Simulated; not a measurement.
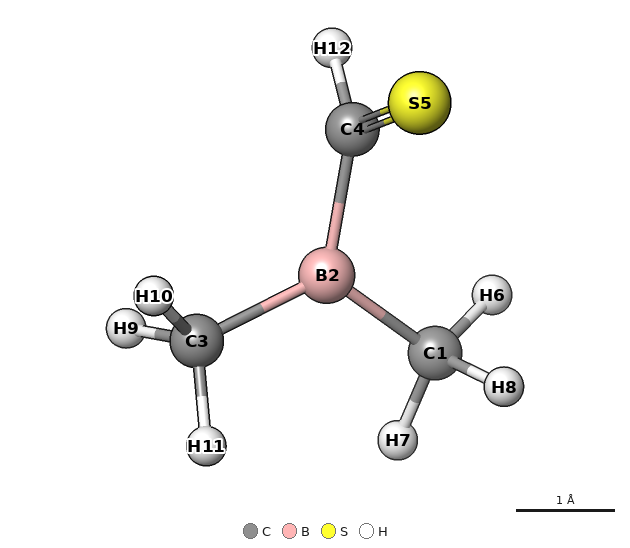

The atoms are numbered. The computed structure is the end point of a PBE0-D4/def2-TZVP optimisation. No frequency run is at hand to confirm it as a minimum.

List the bonds and their lengths.

```
  bond  length (Å)   order
 C1–B2       1.567  single
 C1–H6       1.092  single
 C1–H7       1.092  single
 C1–H8       1.099  single
 B2–C3       1.564  single
 B2–C4       1.552  single
 C3–H9       1.100  single
C3–H10       1.091  single
C3–H11       1.093  single
 C4–S5       1.620  double
C4–H12       1.094  single
```

Cost: the PBE0-D4/def2-TZVP relaxation behind this (12 atoms in its input) took 3.9 min of wall time on 4 threads of Arm Neoverse V1. The host was shared, so the time is rough. The program was a development build.
